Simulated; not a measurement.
# MgCdF4: one candidate of a structure search, part 2 of 3

Aim: relax a trial structure of MgCdF4 and see where it ends.

DFT PBE, scalar-relativistic, plane waves, PAW. The steps go on from the part before.

## (4) Rough relaxation on the coarse mesh

Input file input.yaml:

```yaml
crystal:
  lattice:
    - [0.0, 3.75942152, 3.75942152]
    - [3.75942152, 0.0, 3.75942152]
    - [3.75942152, 3.75942152, 0.0]
  atoms:
    - { symbol: Mg, position: [0.75, 0.75, 0.75] }
    - { symbol: Cd, position: [0.5, 0.5, 0.5] }
    - { symbol: F, position: [0.38606991, 0.38606991, 0.38606991], spin: 1.0 }
    - { symbol: F, position: [0.38606991, 0.38606991, 0.84179028], spin: 1.0 }
    - { symbol: F, position: [0.38606991, 0.84179028, 0.38606991], spin: 1.0 }
    - { symbol: F, position: [0.84179028, 0.38606991, 0.38606991], spin: 1.0 }
basis:
  ecutwfc: 420
kpoints:
  mp_grid: { grid: [4, 4, 4] }
hamiltonian:
  xc: pbe
scf:
  occupations: { method: gaussian, width: 0.1 }
  lower_state_search: "off"
output:
  forces: true
  stress: true
  eigenvalues: true
  populations: true
magnetization:
  spin_polarized: true
relax:
  adjacent_minimum: "off"
  f_tol: 0.04
  max_steps: 70
  cell: { stress_tol: 0.4 }
```

Started as:

```console
dft run input.yaml --threads 1 --pin off --max-ram 2560MiB --backend cpu --events-out ev --progress --plain --runs-dir out
```

Log:

```text
Warning: RAYON_NUM_THREADS=1 ignored (pool sized by the plan → 1); use --threads N
Engine: dft, aarch64-unknown-linux-gnu
Pseudopotentials: kind: paw
Pseudopotential: Mg, paw, valence charge 10, recommended cutoff 420 eV (normal), Mg.paw
Pseudopotential: Cd, paw, valence charge 20, recommended cutoff 420 eV (normal), Cd.paw
Pseudopotential: F, paw, valence charge 7, recommended cutoff 420 eV (normal), F.paw
Functional definition: PBE
  parameter kappa = 0.804
  parameter beta = 0.06672455060314922
  exchange = pbe_x(kappa = kappa, mu = beta*pi^2/3)
  correlation = pbe_c(beta = beta)
Crystal: 6 atoms, lattice volume = 106.266 Å³
Basis set: ecut = 420 eV, 2085 PW (Γ), exchange–correlation on 72×72×72 points (8 copies of the dense FFT grid, shifted against one another)
Bands: 38, of which v1, the nominal top of the filled ones, is band 29 counted from 1 (28 counted from 0)
Symmetry: 24 space group operations
Space group: F-43m (ITA 216), of the structure as read, at distance tolerance 4.7e-5 Å
Magnetic group: BNS 216.74 (UNI 1576), of the structure as read, at distance tolerance 4.7e-5 Å
k-points: 8 of 64 (time reversal used)
Non-local potential: Mg, projectors of the file, l = 0: 3, l = 1: 2, l = 2: 1
Non-local potential: Cd, projectors of the file, l = 0: 3, l = 1: 2, l = 2: 2, l = 3: 1
Non-local potential: F, projectors of the file, l = 0: 2, l = 1: 2, l = 2: 1
PAW form: soft (Blöchl's): semilocal exchange-correlation on the pseudo side does not see the compensation charge
PAW one-centre angular grid: Mg, 110 points (default); XC on 64 Gauss nodes
PAW one-centre angular grid: Cd, 590 points (default); XC on 64 Gauss nodes
PAW one-centre angular grid: F, 110 points (default); XC on 64 Gauss nodes
Initial density: superposition of atomic densities (chi_scale 0.1, normalization cell, long waves kept (reshape's long-wave potential 0.15 eV rms))
Starting moments: Σ|m| = 4 μB on 4 of 6 sites
Initial wavefunctions: pseudopotential atomic-orbital guess
Functional: x = pbe(κ = 0.804, μ = 0.2195149727645171), c = pbe(β = 0.06672455060314922)
SCF iter   1: F=—  HF=-13383.279847 eV  |F-HF|=—  |Δ(HF+E_count)|=         —  Δρ=9.27e-2 (↑9.27e-2 ↓5.44e-2)  dr2=1.54e1  dr2_m=1.67e0  M=1.935 μB ∫|m|=2.049 μB  β_m=0.30  ethr=3.10e-3  ⟨swp⟩=6.8  Hψ=2750  notcnv=0  defer=1
preconditioner: auto → none  [metal: Δε(μ)=0.029 eV  Ē_g=17.089 eV  σ=0.100 eV  W_gap=0.16  n_scr=26 (ndim 8)  ℏωp=23.3 eV  f_vac=0.234  D(μ)=5.05/eV (n_scr^D=58)  sad-step TF]
SCF iter   2: F=—  HF=-13379.877927 eV  |F-HF|=—  |Δ(HF+E_count)|=    3.40e0  Δρ=5.69e-2 (↑5.69e-2 ↓3.67e-2)  dr2=5.39e0  dr2_m=1.10e0  M=1.860 μB ∫|m|=1.944 μB  β_m=0.30  ethr=3.10e-3  ⟨swp⟩=2.4  Hψ=1314  notcnv=0  defer=50
SCF iter   3: F=—  HF=-13378.447580 eV  |F-HF|=—  |Δ(HF+E_count)|=    1.43e0  Δρ=3.68e-2 (↑2.62e-2 ↓3.68e-2)  dr2=1.20e0  dr2_m=8.02e-1  M=1.999 μB ∫|m|=2.063 μB  β_m=0.30  ethr=3.10e-3  ⟨swp⟩=3.0  Hψ=1292  notcnv=0  defer=46
SCF iter   4: F=—  HF=-13378.628489 eV  |F-HF|=—  |Δ(HF+E_count)|=   1.81e-1  Δρ=4.97e-2 (↑2.16e-2 ↓4.97e-2)  dr2=3.00e0  dr2_m=9.91e-1  M=0.898 μB ∫|m|=1.002 μB  β_m=0.30  ethr=2.07e-3  ⟨swp⟩=3.1  Hψ=947  notcnv=0  defer=42
SCF iter   5: F=—  HF=-13378.500861 eV  |F-HF|=—  |Δ(HF+E_count)|=   1.28e-1  Δρ=1.77e-2 (↑1.77e-2 ↓1.73e-2)  dr2=1.90e-1  dr2_m=2.74e-1  M=1.570 μB ∫|m|=1.594 μB  β_m=0.30  ethr=2.07e-3  ⟨swp⟩=2.4  Hψ=878  notcnv=0  defer=42
SCF iter   6: F=—  HF=-13378.534568 eV  |F-HF|=—  |Δ(HF+E_count)|=   3.37e-2  Δρ=1.27e-2 (↑1.12e-2 ↓1.27e-2)  dr2=9.02e-3  dr2_m=1.36e-1  M=1.747 μB ∫|m|=1.760 μB  β_m=0.30  ethr=3.28e-4  ⟨swp⟩=2.3  Hψ=772  notcnv=0  defer=42
SCF iter   7: F=—  HF=-13378.562418 eV  |F-HF|=—  |Δ(HF+E_count)|=   2.78e-2  Δρ=8.87e-3 (↑8.87e-3 ↓8.41e-3)  dr2=7.91e-4  dr2_m=7.25e-2  M=1.760 μB ∫|m|=1.769 μB  β_m=0.30  ethr=1.56e-5  ⟨swp⟩=2.0  Hψ=1165  notcnv=0  defer=42
SCF iter   8: F=—  HF=-13378.575720 eV  |F-HF|=—  |Δ(HF+E_count)|=   1.33e-2  Δρ=6.77e-3 (↑6.15e-3 ↓6.77e-3)  dr2=7.63e-4  dr2_m=4.06e-2  M=1.790 μB ∫|m|=1.798 μB  β_m=0.30  ethr=1.36e-6  ⟨swp⟩=2.0  Hψ=1044  notcnv=0  defer=42
Mixer restart at iter 8: flushing history
spin-set hold released at iteration 8 (site moments contracting): the magnetisation degrees of freedom join the quasi-Newton model from the next iteration; the mixer history was flushed
SCF iter   9: F=—  HF=-13378.583691 eV  |F-HF|=—  |Δ(HF+E_count)|=   7.97e-3  Δρ=5.02e-3 (↑4.68e-3 ↓5.02e-3)  dr2=1.79e-3  dr2_m=2.27e-2  M=1.797 μB ∫|m|=1.804 μB  β_m=0.65  ethr=1.32e-6  ⟨swp⟩=2.0  Hψ=874  notcnv=0  defer=42
SCF iter  10: F=—  HF=-13378.634616 eV  |F-HF|=—  |Δ(HF+E_count)|=   5.09e-2  Δρ=1.18e-2 (↑2.69e-3 ↓1.18e-2)  dr2=3.52e-1  dr2_m=2.45e-2  M=2.000 μB ∫|m|=2.005 μB  β_m=0.37  ethr=1.32e-6  ⟨swp⟩=3.1  Hψ=1398  notcnv=0  defer=42  recentre
SCF iter  11: F=—  HF=-13378.598483 eV  |F-HF|=—  |Δ(HF+E_count)|=   3.61e-2  Δρ=9.79e-4 (↑9.07e-4 ↓9.79e-4)  dr2=6.33e-5  dr2_m=8.55e-4  M=1.919 μB ∫|m|=1.924 μB  β_m=0.61  ethr=1.32e-6  ⟨swp⟩=3.1  Hψ=1376  notcnv=0  defer=42
SCF iter  12: F=—  HF=-13378.603373 eV  |F-HF|=—  |Δ(HF+E_count)|=   4.89e-3  Δρ=1.45e-3 (↑6.55e-4 ↓1.45e-3)  dr2=2.36e-3  dr2_m=9.39e-4  M=1.964 μB ∫|m|=1.969 μB  β_m=0.61  ethr=1.09e-7  ⟨swp⟩=2.8  Hψ=1064  notcnv=0  defer=42
SCF iter  13: F=—  HF=-13378.602857 eV  |F-HF|=—  |Δ(HF+E_count)|=   5.16e-4  Δρ=3.38e-3 (↑1.80e-3 ↓3.38e-3)  dr2=2.39e-2  dr2_m=4.34e-3  M=2.000 μB ∫|m|=2.005 μB  β_m=0.67  ethr=1.09e-7  ⟨swp⟩=4.1  Hψ=1430  notcnv=0  defer=42  recentre
SCF iter  14: F=—  HF=-13378.607950 eV  |F-HF|=—  |Δ(HF+E_count)|=   5.09e-3  Δρ=7.19e-4 (↑2.10e-4 ↓7.19e-4)  dr2=7.35e-4  dr2_m=1.70e-4  M=1.999 μB ∫|m|=2.003 μB  β_m=0.63  ethr=1.09e-7  ⟨swp⟩=3.2  Hψ=1419  notcnv=0  defer=42
SCF iter  15: F=—  HF=-13378.608162 eV  |F-HF|=—  |Δ(HF+E_count)|=   2.13e-4  Δρ=1.17e-4 (↑1.17e-4 ↓1.06e-4)  dr2=1.33e-6  dr2_m=1.19e-5  M=2.000 μB ∫|m|=2.004 μB  β_m=0.64  ethr=1.09e-7  ⟨swp⟩=2.5  Hψ=1081  notcnv=0  defer=46
SCF iter  16: F=—  HF=-13378.608277 eV  |F-HF|=—  |Δ(HF+E_count)|=   1.15e-4  Δρ=1.66e-4 (↑6.52e-5 ↓1.66e-4)  dr2=5.82e-5  dr2_m=8.45e-6  M=2.000 μB ∫|m|=2.004 μB  β_m=0.64  ethr=2.29e-9  ⟨swp⟩=3.9  Hψ=1309  notcnv=0  defer=46
SCF iter  17: F=—  HF=-13378.608286 eV  |F-HF|=—  |Δ(HF+E_count)|=   8.34e-6  Δρ=9.76e-5 (↑4.30e-6 ↓9.76e-5)  dr2=1.94e-5  dr2_m=2.35e-6  M=2.000 μB ∫|m|=2.004 μB  β_m=0.67  ethr=2.29e-9  ⟨swp⟩=2.3  Hψ=937  notcnv=0  defer=46
SCF iter  18: F=—  HF=-13378.608284 eV  |F-HF|=—  |Δ(HF+E_count)|=   1.94e-6  Δρ=3.15e-5 (↑8.40e-6 ↓3.15e-5)  dr2=2.17e-6  dr2_m=2.70e-7  M=2.000 μB ∫|m|=2.004 μB  β_m=0.83  ethr=2.29e-9  ⟨swp⟩=2.2  Hψ=843  notcnv=0  defer=46
iter 19 did not close the SCF: its close was put off for a magnetic moment that had not settled (scf_convergence_deferred on its scf_iter line)
SCF iter  19: F=-13378.608284 eV  HF=-13378.608284 eV  |F-HF|=3.55e-9  |Δ(HF+E_count)|=   1.43e-7  Δρ=3.05e-6 (↑2.41e-6 ↓3.05e-6)  dr2=1.24e-8  dr2_m=5.70e-9  M=2.000 μB ∫|m|=2.004 μB  β_m=0.69  ethr=1.72e-10  ⟨swp⟩=9.6  Hψ=2955  notcnv=0
SCF iter  20: F=-13378.608284 eV  HF=-13378.608284 eV  |F-HF|=3.47e-10  |Δ(HF+E_count)|=   2.65e-8  Δρ=8.22e-7 (↑4.60e-7 ↓8.22e-7)  dr2=9.82e-10  dr2_m=2.92e-10  M=2.000 μB ∫|m|=2.004 μB  ethr=2.13e-11  ⟨swp⟩=1.8  Hψ=1563  notcnv=0
SCF 1 converged in 20 iterations: F = -13378.608284 eV  dr2 = 9.82e-10
relax step   1: F+E_penalty+E_count = -13378.60828354 eV  Δ(F+E_penalty+E_count) = +0.000e0 eV  max|allowed force component| = 2.288e1 eV/Å  Δτ_max = 0.0000 Å  P = +120.532 GPa  Ω = 106.266 Å³  (20 SCF iters, dr2 threshold 1.00e-7 eV, accepted)
[... from here on, the SCF cycles and remarks between the steps are left out ...]
relax step   2: F+E_penalty+E_count = -13400.51059721 eV  Δ(F+E_penalty+E_count) = -2.190e1 eV  max|allowed force component| = 7.489e0 eV/Å  Δτ_max = 0.1950 Å  P = +41.844 GPa  Ω = 112.158 Å³  energy of the carried Pulay correction = -1.630e-2 eV  (12 SCF iters, dr2 threshold 6.00e-7 eV, accepted)
relax step   3: F+E_penalty+E_count = -13404.86759420 eV  Δ(F+E_penalty+E_count) = -4.357e0 eV  max|allowed force component| = 3.444e0 eV/Å  Δτ_max = 0.0414 Å  P = +14.676 GPa  Ω = 129.038 Å³  energy of the carried Pulay correction = -5.851e-2 eV  (16 SCF iters, dr2 threshold 6.00e-7 eV, accepted)
relax step   4: F+E_penalty+E_count = -13406.54434462 eV  Δ(F+E_penalty+E_count) = -1.677e0 eV  max|allowed force component| = 8.833e-1 eV/Å  Δτ_max = 0.1403 Å  P = +7.857 GPa  Ω = 121.216 Å³  energy of the carried Pulay correction = -3.973e-2 eV  (11 SCF iters, dr2 threshold 6.00e-7 eV, accepted)
relax step   5: F+E_penalty+E_count = -13406.79924157 eV  Δ(F+E_penalty+E_count) = -2.549e-1 eV  max|allowed force component| = 2.949e-1 eV/Å  Δτ_max = 0.0081 Å  P = +1.884 GPa  Ω = 129.297 Å³  energy of the carried Pulay correction = -5.911e-2 eV  (10 SCF iters, dr2 threshold 6.00e-7 eV, accepted)
relax step   6: F+E_penalty+E_count = -13406.82012033 eV  Δ(F+E_penalty+E_count) = -2.088e-2 eV  max|allowed force component| = 3.104e-2 eV/Å  Δτ_max = 0.0109 Å  P = +0.166 GPa  Ω = 131.264 Å³  energy of the carried Pulay correction = -6.364e-2 eV  (8 SCF iters, dr2 threshold 6.00e-7 eV, accepted)
relax step   7: F+E_penalty+E_count = -13407.06951335 eV  Δ(F+E_penalty+E_count) = -2.494e-1 eV  max|allowed force component| = 3.175e-2 eV/Å  Δτ_max = 0.0000 Å  P = +3.062 GPa  Ω = 131.264 Å³  stress off target by 3.06e0 GPa  SCF on the basis re-selected at this cell (its energy is not comparable with the rows above)  (7 SCF iters)
relax step   8: F+E_penalty+E_count = -13407.13808301 eV  Δ(F+E_penalty+E_count) = -6.857e-2 eV  max|allowed force component| = 1.318e-2 eV/Å  Δτ_max = 0.0165 Å  P = +1.295 GPa  Ω = 138.218 Å³  energy of the carried Pulay correction = -2.132e-2 eV  (9 SCF iters, dr2 threshold 6.00e-7 eV, accepted)
relax step   9: F+E_penalty+E_count = -13407.13785200 eV  Δ(F+E_penalty+E_count) = +2.310e-4 eV  max|allowed force component| = 1.206e-2 eV/Å  Δτ_max = 0.0129 Å  P = +0.175 GPa  Ω = 143.809 Å³  energy of the carried Pulay correction = -4.640e-2 eV  (9 SCF iters, dr2 threshold 6.00e-7 eV, accepted)
relax step  10: F+E_penalty+E_count = -13407.18984568 eV  Δ(F+E_penalty+E_count) = -5.199e-2 eV  max|allowed force component| = 1.198e-2 eV/Å  Δτ_max = 0.0000 Å  P = +0.339 GPa  Ω = 143.809 Å³  stress off target by 3.39e-1 GPa  SCF on the basis re-selected at this cell (its energy is not comparable with the rows above)  (7 SCF iters)
basis re-selected at this cell: Δ(F+E_penalty+E_count) = -5.199e-2 eV, ΔP = +0.164 GPa vs the last step (what re-selecting the basis moved, of the pressure what is left beyond the Pulay correction that the steps carried, after the strain that the cell walked since its last selection, with what the two solves' SCF thresholds leave and, on support functions, any second-order correction that the steps lacked; it is no measure of the basis error at this ecutwfc). This SCF's stress stands 3.39e-1 GPa from its target on what of the cell is left free (relax.cell.stress_tol is 4.00e-1 GPa) and its largest allowed force component is 1.20e-2 eV/Å (relax.f_tol is 4.00e-2 eV/Å): within both
SCF converged after 7 iterations
Magnetization: -0.0000 μB (29.0000 up, 29.0000 down)
Absolute magnetization: 0.0000 μB (∫|ρ↑−ρ↓|, with the PAW one-centre terms)
Spin contamination: 0.0000 ħ² per cell (⟨S²⟩ above its minimum at these occupations)
Per-site moments (μB) at R_I (Å): [(2.6083592565409243e-7, 1.4433505098212918), (-7.143312929852405e-8, 0.8440739601687399), (-2.3084525511040256e-7, 0.8440739601687401), (-2.3084525494377893e-7, 0.8440739601687399), (-2.308452551253908e-7, 0.8440739601687399), (-2.308452550877021e-7, 0.8440739601687399)]
Free energy (F): -13407.189846 eV
Harris-Foulkes:  -13407.189846 eV  (|F-HF|=5.82e-10)
Internal energy: -13407.183273 eV  (E = F + TS)
E sigma→0 (E₀):  -13407.186559 eV
Entropy (-TS):   -0.006573 eV (-1.095 meV/atom)
Fermi energy:    0.386818 eV
--- Per-component energies (eV) ---
  E_band       = -1223.423376
  E_kinetic    = 1397.731625
  E_local      = -10090.926525  (includes V_loc(G=0)·N_el)
  E_nonlocal   = 424.750009
  E_hartree    = 4271.815899
  E_xc         = -520.275168
  E_vxc        = -661.752222  (∫ρ·V_xc dr)
  E_paw        = -5179.387222  (= ΣΔE_a)
  E_vpaw       = -836.865271  (= ΣTr[D̂ρ^β])
  E_aug_tail   = 0.008160  (compensation charges beyond the density's cutoff)
  E_ewald      = -3710.900052
  E_smearing   = -0.006573  (= −TS)
  E_closure    = 0.000000  (closes the sum)
  Σ components = -13407.189846   (vs F -13407.189846, Δ=0.00e0)
--- Forces (eV/Å), atoms counted from 1 ---
  atom   1  Mg    -0.00000000     0.00000000     0.00000000
  atom   2  Cd    -0.00000000     0.00000000     0.00000000
  atom   3  F      0.01197568     0.01197568     0.01197568
  atom   4  F     -0.01197568    -0.01197568     0.01197568
  atom   5  F     -0.01197568     0.01197568    -0.01197568
  atom   6  F      0.01197568    -0.01197568    -0.01197568
  max |Σ_I F_I| component: 3.64e-17 eV/Å
--- Stress (GPa, compression-positive) ---
        0.338939      -0.000000      -0.000000
       -0.000000       0.338939      -0.000000
       -0.000000      -0.000000       0.338939
  P = ⅓ Tr σ = 0.3389 GPa (3.389 kbar)
--- Band table (eV; the first three rows and the last of 16) ---
  k-point 0 ↑: bands = ["-98.8815", "-78.6835", "-59.9928", "-59.9928", "-59.9928", "-45.4359", "-45.4359", "-45.4359", "-20.0590", "-19.6320", "-19.6320", "-19.6320", "-5.3316", "-5.3316", "-5.3316", "-5.1962", "-5.1962", "-3.5733", "-1.9490", "-1.9490", "-1.9490", "-0.9365", "-0.9365", "-0.4044", "-0.4044", "-0.4044", "-0.0262", "0.2964", "0.2964", "0.2964", "5.4069", "5.4069", "5.4069", "6.6592", "8.4798", "8.4798", "8.4798", "9.1831"]
[... 3 lines left out ...]
--- Relaxed structure (8 steps of the walk, 8 accepted, 2 SCFs on fresh bases) ---
  F+E_penalty+E_count = -13407.18984568 eV   max|allowed force component| = 1.198e-2 eV/Å   (the final SCF, on the basis selected at the relaxed cell)
  cell:  # Å, volume = 143.8089 Å³
    - [9.146192799047583e-33, 4.158326425115737, 4.158326425115737]
    - [4.158326425115737, -2.2419636944740605e-32, 4.158326425115737]
    - [4.158326425115737, 4.158326425115737, -4.667997703636472e-32]
  atoms:
    - { symbol: Mg, position: [0.7500000000000001, 0.7500000000000001, 0.7500000000000001] }
    - { symbol: Cd, position: [0.5, 0.5, 0.5] }
    - { symbol: F, position: [0.3579480013952497, 0.3579480013952497, 0.3579480013952497] }
    - { symbol: F, position: [0.3579480013952497, 0.3579480013952497, 0.9261559958142509] }
    - { symbol: F, position: [0.3579480013952497, 0.9261559958142509, 0.35794800139524974] }
    - { symbol: F, position: [0.9261559958142509, 0.3579480013952497, 0.35794800139524974] }
--- Löwdin populations: 6 sites ---
  site symbol       q [e]    m [muB]
     0     Mg      8.5382     0.0000
     1     Cd     18.5227    -0.0000
     2      F      7.6353    -0.0000
     3      F      7.6353    -0.0000
     4      F      7.6353    -0.0000
     5      F      7.6353    -0.0000
  spilling = 0.006860 (of n_electrons = 58.000000)
```

It took 92 s on 1 thread of Arm Neoverse V1, shared host; peak memory 0.39 GiB.

Relaxation path:

```
step  E - E(step 1) (eV/cell)  largest force component (eV/Å)  pressure (GPa)  volume (Å³)
   1                   0.0000                         22.8802          120.53       106.27
   2                 -21.9023                          7.4894           41.84       112.16
   3                 -26.2593                          3.4436           14.68       129.04
   4                 -27.9361                          0.8833            7.86       121.22
   5                 -28.1910                          0.2949            1.88       129.30
   6                 -28.2118                          0.0310            0.17       131.26
   7                 -28.4612                          0.0317            3.06       131.26
   8                 -28.5298                          0.0132            1.29       138.22
   9                 -28.5296                          0.0121            0.17       143.81
  10                 -28.5816                          0.0120            0.34       143.81
```

Step 1 is the start. Steps 7, 10 each repeat the geometry before them on a plane-wave basis chosen anew, so the energy can jump there without any move.

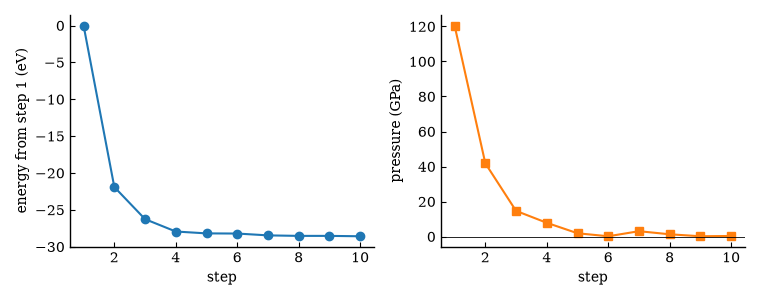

Energy and pressure along the relaxation.

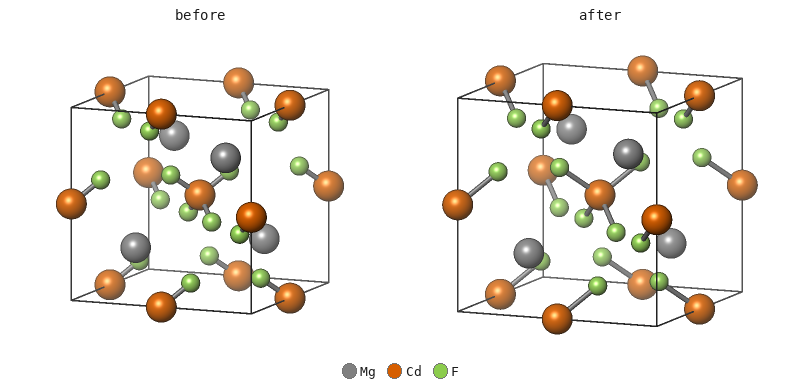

The structure before (left) and after (right) the relaxation, drawn at the same scale.

Lengths and angles in the start's conventional setting:

|  | before | after | change |
| --- | --- | --- | --- |
| a (Å) | 7.519 | 8.317 | +10.6 % |
| b (Å) | 7.519 | 8.317 | +10.6 % |
| c (Å) | 7.519 | 8.317 | +10.6 % |
| volume (Å³/atom) | 17.71 | 23.97 | +35.3 % |
| shortest distance (Å) | 1.484 | 2.046 | +37.9 % |
| space group (0.01 Å) | F-43m | F-43m | same |

Forces and stress were held to the start's 24 operations: a distortion of lower symmetry was not tested.

By site:

| atom | Löwdin electrons |
| --- | --- |
| Mg1 | 8.54 |
| Cd2 | 18.52 |
| F3 | 7.64 |
| F4 | 7.64 |
| F5 | 7.64 |
| F6 | 7.64 |

The Löwdin counts miss 0.40 of the 58 electrons, which the atomic orbitals do not span, so they are no charges.

(Continued in part 3 of 3.)
